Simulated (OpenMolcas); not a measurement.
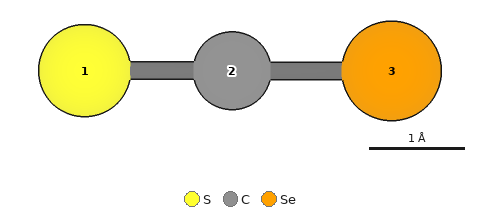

The structure (ball-and-stick view, seen at a tilt; atoms are numbered from 1 in the order of the input).

**Run report: CSSe, energy and gradient calculation**

- system: CSSe
- method: MP2/ANO-RCC-VDZ, RHF, DKH4 (OpenMolcas 26.06)

The geometry comes from this level: GFN2-xTB.

Input file:
```
* CSSe MP2

&GATEWAY
  Coord
  3
  bohr
  S      2.15674443    -1.87657363     0.95631480
  C      0.05674848    -0.04937854     0.02519005
  Se    -2.21349290     1.92595217    -0.98150485
  Basis=ANO-RCC-VDZ
  Group=NoSym

&SEWARD
  Relativistic=R04O02
  Expert

&SCF
  PrOrbitals=0

&MBPT2
  Frozen=15
  Grdt

&ALASKA
```

Launched with:
```bash
export MOLCAS_MEM=1860
pymolcas job.inp > job.log
```

Log:
```
--- Start Module: gateway ---

                                              &GATEWAY

                       available to each process: 1.9 GB of memory, 1 thread

++    Symmetry information:
      ---------------------

                    Character Table for C1

                             E
                    a        1  x, y, xy, Rz, z, xz, Ry, yz, Rx, I
--

++    Basis set information:
      ----------------------

      Basis set label: S.ANO-RCC...4S3P.

      Electronic valence basis set:
      ------------------
      Associated Effective Charge  16.000000 au
      Associated Actual Charge     16.000000 au
      Nuclear Model: Point charge

      Shell  nPrim  nBasis  Cartesian Spherical Contaminant
         s      17       4        X
         p      12       3        X

      Basis set label: C.ANO-RCC...3S2P.

      Electronic valence basis set:
      ------------------
      Associated Effective Charge   6.000000 au
      Associated Actual Charge      6.000000 au
      Nuclear Model: Point charge

      Shell  nPrim  nBasis  Cartesian Spherical Contaminant
         s      14       3        X
         p       9       2        X

      Basis set label: SE.ANO-RCC...5S4P1D.

      Electronic valence basis set:
      ------------------
      Associated Effective Charge  34.000000 au
      Associated Actual Charge     34.000000 au
      Nuclear Model: Point charge

      Shell  nPrim  nBasis  Cartesian Spherical Contaminant
         s      20       5        X
         p      17       4        X
         d      11       1                 X
--

++    Molecular structure info:
      -------------------------

                    ************************************************
                    **** Cartesian Coordinates / bohr, angstrom ****
                    ************************************************

     Center  Label                x              y              z                     x              y              z
        1      S1               2.156744      -1.876574       0.956315              1.141300      -0.993040       0.506060
        2      C2               0.056748      -0.049379       0.025190              0.030030      -0.026130       0.013330
        3      SE3             -2.213493       1.925952      -0.981505             -1.171330       1.019170      -0.519390

                    ***************************************
                    *    InterNuclear Distances / bohr    *
                    ***************************************

               1 S1            2 C2            3 SE3
    1 S1       0.000000
    2 C2       2.935237        0.000000
    3 SE3      6.108463        3.173226        0.000000

                    *******************************************
                    *    InterNuclear Distances / angstrom    *
                    *******************************************

               1 S1            2 C2            3 SE3
    1 S1       0.000000
    2 C2       1.553261        0.000000
    3 SE3      3.232459        1.679199        0.000000
--

            Nuclear Potential Energy            186.05070710 au

--- Stop Module: gateway /rc=_RC_ALL_IS_WELL_ ---

--- Start Module: seward ---

                                              &SEWARD

                       available to each process: 1.9 GB of memory, 1 thread

 ###############################################################################
 ###    WARNING:  EXPERT option is ON!                                       ###
 ###############################################################################
               SEWARD will generate:
                  Multipole Moment integrals up to order  2
                  Kinetic Energy integrals
                  Nuclear Attraction integrals (point charge)
                  One-Electron Hamiltonian integrals
                  Velocity integrals
                  Relativistic Douglas-Kroll-Hess integrals:
                    - Parametrization         : OPT
                    - DKH order of Hamiltonian: 4
                    - DKH order of Properties : 2
                         - multipole moment operators
                         - electric potential operators
                         - contact operators
                  Orbital angular momentum around ( -0.8658   0.7533  -0.3839 )
                  Velocity quadrupole around ( -0.8658   0.7533  -0.3839 )
                  Atomic mean-field integrals
                  Two-Electron Repulsion integrals

                   Integrals are discarded if absolute value <: 1.00E-14
                   Integral cutoff threshold is set to       <: 1.00E-16

            Nuclear Potential Energy            186.05070710 au

      Basis set specifications :
      Symmetry species         a
      Basis functions           44

--- Stop Module: seward /rc=_RC_ALL_IS_WELL_ ---
--- Module seward spent 2 seconds ---

--- Start Module: scf ---

                                                &SCF

                       available to each process: 1.9 GB of memory, 1 thread

++    Input section:
      --------------

      Header of the integral files:

      Cartesian coordinates in angstrom:
      -----------------------------------------------------
      No.  Label        X            Y            Z
      -----------------------------------------------------
       1   S1         1.14130000  -0.99304000   0.50606000
       2   C2         0.03003000  -0.02613000   0.01333000
       3   SE3       -1.17133000   1.01917000  -0.51939000
      -----------------------------------------------------
      Nuclear repulsion energy =  186.05070710
--

++    Orbital specifications:
      -----------------------

      Symmetry species               1
                                     a
      Frozen orbitals                0
      Occupied orbitals             28
      Secondary orbitals            16
      Deleted orbitals               0
      Total number of orbitals      44
      Number of basis functions     44
--

      Molecular charge                           0.000

++    Optimization specifications:
      ----------------------------

      SCF Algorithm: Conventional
      Minimized density differences are used
      Number of density matrices in core                 5
      Maximum number of NDDO SCF iterations            400
      Maximum number of HF SCF iterations              400
      Threshold for SCF energy change             1.00E-09
      Threshold for density matrix                1.00E-04
      Threshold for Fock matrix                   1.50E-04
      Threshold for linear dependence             1.00E-09
      Threshold at which DIIS is turned on        1.50E-01
      Maximum depth in the DIIS procedure                5
      Maximum depth in the BFGS Hessian update          30
      Threshold at which QNR/C2DIIS is turned on  7.50E-02
      Threshold for Norm(delta) (QNR/C2DIIS)      1.00E-03
      All orbitals punched on: SCFORB
--

      Input vectors read from INPORB
      Orbital file label: *Guess orbitals

++ Convergence information
                                   SCF        iterations: Energy and convergence statistics

Iter     Tot. SCF        One-elec.       Two-elec.     Energy      Max Dij or  Max Fij      DNorm      TNorm      AccCon     Time
         Energy          Energy          Energy        Change      Delta Norm                                                in Sec.

 The total and one-electron energies are shifted by a value of      2000. a.u.

   1  -864.445853776 -2346.775717421  1296.279156549   0.00E+00    1.83E-01*   9.99E-02*    1.06E+01   2.98E+02   None         0.
   2  -864.543180432 -2352.459015816  1301.865128289  -9.73E-02*   1.95E-01*   5.54E-02*    1.75E+00   2.99E+02   EDIIS        0.
   3  -864.555016719 -2350.552260059  1299.946536244  -1.18E-02*   4.19E-02*   2.64E-02*    6.69E-01   2.98E+02   EDIIS        0.
   4  -864.567340566 -2351.338487063  1300.720439401  -1.23E-02*   2.15E-02*   1.17E-02*    1.64E-01   2.98E+02   c2DIIS       0.
   5  -864.569461427 -2351.173877244  1300.553708721  -2.12E-03*   8.21E-03*   3.44E-03*    3.88E-02   2.98E+02   QNRc2DIIS    0.
   6  -864.569604152 -2351.185384643  1300.565073395  -1.43E-04*   8.14E-03*   2.66E-03*    1.65E-02   2.98E+02   QNRc2DIIS    0.
   7  -864.569667548 -2351.185419910  1300.565045267  -6.34E-05*   4.29E-04    1.99E-04*    4.24E-03   2.98E+02   QNRc2DIIS    0.
   8  -864.569667928 -2351.186897970  1300.566522947  -3.80E-07*   1.70E-04    6.21E-05     9.78E-04   2.98E+02   QNRc2DIIS    0.
   9  -864.569667962 -2351.187709030  1300.567333973  -3.38E-08*   2.74E-05    1.11E-05     2.77E-04   2.98E+02   QNRc2DIIS    0.
  10  -864.569667963 -2351.187369404  1300.566994346  -1.38E-09*   2.20E-05    4.53E-06     2.21E-05   2.98E+02   QNRc2DIIS    0.
  11  -864.569667963 -2351.187488387  1300.567113328  -4.48E-10    1.91E-06    8.13E-07     3.42E-04   2.98E+02   QNRc2DIIS    0.

       Convergence after  11 Iterations
--

 *****************************************************************************************************************************
 *                                             SCF/KS-DFT Program, Final results                                             *
 *                                                       Final Results                                                       *
 *****************************************************************************************************************************

::    Total SCF energy                              -2864.5696679635
      One-electron energy                           -4351.1874883872
      Two-electron energy                            1300.5671133284
      Nuclear repulsion energy                        186.0507070953
      Kinetic energy (interpolated)                  3041.7451492215
      Virial theorem                                    0.9417520297
      Total spin, S(S+1)                                0.0000000000
      Total spin, S                                     0.0000000000
      Max non-diagonal density matrix element           0.0000018104
      Max non-diagonal Fock matrix element              0.0000002368

      No orbitals printed

++    Molecular charges:
      ------------------

      Mulliken charges per centre
      ---------------------------

                S1      C2      SE3
      Total   15.8237  6.4044 33.7719

      N-E      0.1763 -0.4044  0.2281

      Total electronic charge=   56.000000

      Total            charge=   -0.000000
--

++    Static properties:
      ------------------

      LoProp Charges per center

                   S1       C2       SE3
      Nuclear     16.0000   6.0000  34.0000
      Electronic -15.9352  -6.1331 -33.9317

      Total        0.0648  -0.1331   0.0683
--

++    Natural Bond Order analysis
      ---------------------------
      Based on LoProp computed density
      -------------------------------------------------------------------------------------
      Atom A       Atom B       Bond Order
      -------------------------------------------------------------------------------------
      NBO located      1.019 non-bonded electrons on atom S1
      NBO located      0.993 non-bonded electrons on atom S1
      NBO located      1.000 non-bonded electrons on atom S1
      NBO located      1.000 non-bonded electrons on atom S1
      NBO located      0.999 non-bonded electrons on atom S1
      NBO located      1.000 non-bonded electrons on atom S1
      NBO located      0.999 non-bonded electrons on atom C2
      NBO located      0.904 non-bonded electrons on atom SE3
      NBO located      0.989 non-bonded electrons on atom SE3
      NBO located      0.998 non-bonded electrons on atom SE3
      NBO located      0.999 non-bonded electrons on atom SE3
      NBO located      0.999 non-bonded electrons on atom SE3
      NBO located      0.999 non-bonded electrons on atom SE3
      NBO located      1.000 non-bonded electrons on atom SE3
      NBO located      1.000 non-bonded electrons on atom SE3
      NBO located      1.000 non-bonded electrons on atom SE3
      NBO located      1.000 non-bonded electrons on atom SE3
      NBO located      1.000 non-bonded electrons on atom SE3
      NBO located      1.000 non-bonded electrons on atom SE3
      NBO located      1.000 non-bonded electrons on atom SE3
      NBO located      1.000 non-bonded electrons on atom SE3
      NBO located      1.000 non-bonded electrons on atom SE3
      The remaining    6.605 electrons are to be considered as diffuse
--

++    Molecular properties:
      ---------------------

      Charge (e):
                      =   -0.0000
      Dipole Moment (debye):
      Origin of the operator (angstrom)=   -0.4581    0.3986   -0.2032
                   X= -1.0287E-01               Y=  8.9511E-02               Z= -4.5636E-02           Total=  1.4380E-01
      Quadrupole Moment (debye*angstrom):
      Origin of the operator (angstrom)=   -0.4581    0.3986   -0.2032
                  XX= -3.7619E+01              XY= -8.5047E-02              XZ=  4.3349E-02              YY= -3.7642E+01
                  YZ= -3.7718E-02              ZZ= -3.7697E+01
      In traceless form (debye*angstrom)
                  XX=  5.1140E-02              XY= -1.2757E-01              XZ=  6.5024E-02              YY=  1.5517E-02
                  YZ= -5.6577E-02              ZZ= -6.6657E-02
--

--- Stop Module: scf /rc=_RC_ALL_IS_WELL_ ---

--- Start Module: mbpt2 ---

                                               &MBPT2

                       available to each process: 1.9 GB of memory, 1 thread

WARNING!
Default frozen orbitals as non valence orbitals is overwritten by user input.
Default values:  20

      Cartesian coordinates in angstrom:
      -----------------------------------------------------
      No.  Label        X            Y            Z
      -----------------------------------------------------
       1   S1         1.14130000  -0.99304000   0.50606000
       2   C2         0.03003000  -0.02613000   0.01333000
       3   SE3       -1.17133000   1.01917000  -0.51939000
      -----------------------------------------------------
      Nuclear repulsion energy =  186.05070710

      Contents of RUNFILE file:
      -------------------------

      Symmetry species                           1
                                                 a
      Number of basis functions                 44
      Frozen occupied orbitals                  15
      Active occupied orbitals                  13
      Active external orbitals                  16
      Deleted external orbitals                  0

      Reference numbers of frozen occupied orbitals according to the original input sequence
      symmetry species 1                        1  2  3  4  5  6  7  8  9 10 11 12 13 14 15

      Energies of the active occupied orbitals

      symmetry species 1                    -2.618405     -2.612716     -2.612716     -2.603335     -2.603335
                                            -1.157479     -1.020839     -0.675838     -0.562321     -0.525416
                                            -0.525416     -0.358653     -0.358653

      Energies of the active external orbitals

      symmetry species 1                     0.036179      0.036179      0.147092      0.203513      0.288013
                                             0.288013      0.291829      0.401985      0.401985      0.476237
                                             0.551361      0.775246      0.825527      0.825527      1.109538
                                             1.534746

      ********************************************************************************************************
      *                                               Results                                                *
      ********************************************************************************************************

 Conventional algorithm used...

       SCF energy                           =    -2864.5696679635 a.u.
       Second-order correlation energy      =       -0.2170339441 a.u.

       Total energy                         =    -2864.7867019076 a.u.
       Reference weight ( Cref**2 )         =        0.87608

::    Total MBPT2 energy                            -2864.7867019076

++    Molecular properties:
      ---------------------

      Charge (e):
                      =   -0.0000
      Dipole Moment (debye):
      Origin of the operator (angstrom)=   -0.4581    0.3986   -0.2032
                   X= -1.7107E-01               Y=  1.4885E-01               Z= -7.5893E-02           Total=  2.3912E-01
      Quadrupole Moment (debye*angstrom):
      Origin of the operator (angstrom)=   -0.4581    0.3986   -0.2032
                  XX= -3.6975E+01              XY= -4.7319E-01              XZ=  2.4114E-01              YY= -3.7107E+01
                  YZ= -2.0982E-01              ZZ= -3.7412E+01
      In traceless form (debye*angstrom)
                  XX=  2.8452E-01              XY= -7.0978E-01              XZ=  3.6171E-01              YY=  8.6342E-02
                  YZ= -3.1472E-01              ZZ= -3.7086E-01
--

       Zeroth-order energy (E0)             =    -1564.0025546351 a.u.

       Shanks-type energy S1(E)             =    -2864.7867381315 a.u.

       Data processing and timing information:

       Section                                              time(sec)
                                                          CPU  Elapsed

      Input data processing                              0.03      0.03
      Transformation of integrals                        0.11      0.13
      MBPT2 calculations (BJAI)                          0.11      0.14
      Total MBPT2 calculations                           0.25      0.30

--- Stop Module: mbpt2 /rc=_RC_ALL_IS_WELL_ ---

--- Start Module: alaska ---

                                              &ALASKA

                       available to each process: 1.9 GB of memory, 1 thread

                     Threshold for contributions to the gradient: 1.000E-07

                    ********************************************
                    * Symmetry Adapted Cartesian Displacements *
                    ********************************************

           Irreducible representation : a
           Basis function(s) of irrep: x, y, xy, Rz, z, xz, Ry, yz, Rx, I

 Basis Label        Type   Center Phase
   1   S1           x         1     1
   2   S1           y         1     1
   3   S1           z         1     1
   4   C2           x         2     1
   5   C2           y         2     1
   6   C2           z         2     1
   7   SE3          x         3     1
   8   SE3          y         3     1
   9   SE3          z         3     1

                     No automatic utilization of translational and rotational invariance of the energy is employed.

 Conventional ERI gradients!

 **************************************************
 *              Molecular gradients               *
 **************************************************

  Irreducible representation: a
 ------------------------------------------------------------------------------------------
                              X                       Y                       Z
 ------------------------------------------------------------------------------------------
  S1               -5.06626721307200E-02    4.40813878578759E-02   -2.24645115336557E-02
  C2                1.23390352967148E-02   -1.07361641802761E-02    5.47156278760186E-03
  SE3               3.83236368339972E-02   -3.33452236776068E-02    1.69929487460312E-02
 ------------------------------------------------------------------------------------------

--- Stop Module: alaska /rc=_RC_ALL_IS_WELL_ ---
--- Module alaska spent 5 seconds ---

.##################.
.# Happy landing! #.
.##################.

    Timing: Wall=9.80 User=9.11 System=0.68
```

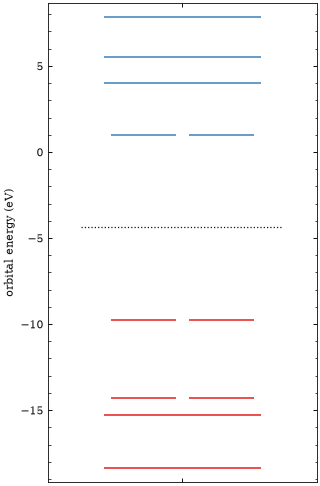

Orbital energies near the frontier (SCF reference); the dotted line parts filled from empty levels, and levels within 0.02 eV of each other stand side by side. Highest filled −9.76 eV, lowest empty 0.98 eV, 10.74 eV apart.

Key numbers:

| quantity | value |
| --- | --- |
| outcome | converged |
| total energy | −2864.786702 hartree |
| SCF energy | −2864.569668 hartree |
| MP2 energy | −2864.786702 hartree |
| correlation energy | −0.217034 hartree |
| basis functions | 44 |
| largest force | 3.641 eV/Å |
| HOMO of the SCF reference | −9.76 eV |
| LUMO of the SCF reference | 0.98 eV |
| hardware | 1 thread of Arm Neoverse V2, 24 GiB of memory available, shared host |
| wall time | 10 s |
| peak memory | 0.43 GiB |
